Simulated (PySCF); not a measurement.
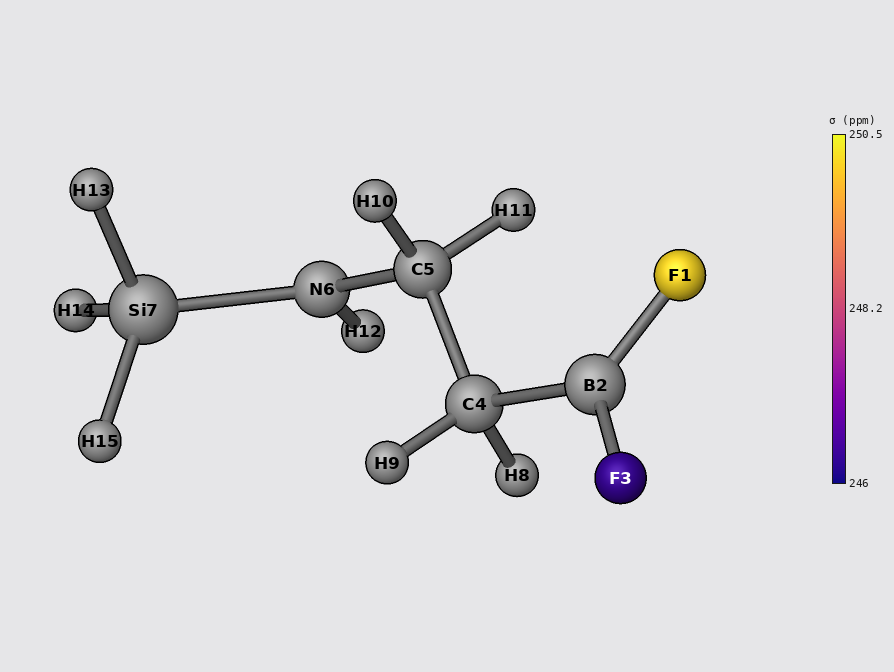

Atoms are coloured by their isotropic NMR shieldings (F only, the others grey). The computed structure is the end point of a PBE0-D3(BJ)/def2-SVP optimisation. No frequency run is at hand to confirm it as a minimum. Properties computed with GIAO PBE0/pcSseg-1 NMR shielding, non-relativistic, IEF-PCM methanol (PySCF 2.14.0).

Give the isotropic NMR shieldings of the F atoms atom by atom.

| atom | σ (ppm) |
| --- | --- |
| F1 | 250.2 |
| F3 | 246.4 |

Cost: the PBE0/pcSseg-1 NMR shielding run behind this (15 atoms in its input) took 28 s (wall time) on one thread of Arm Neoverse N1, with a peak memory of 0.84 GiB. The host was shared with other jobs, which can slow a run.
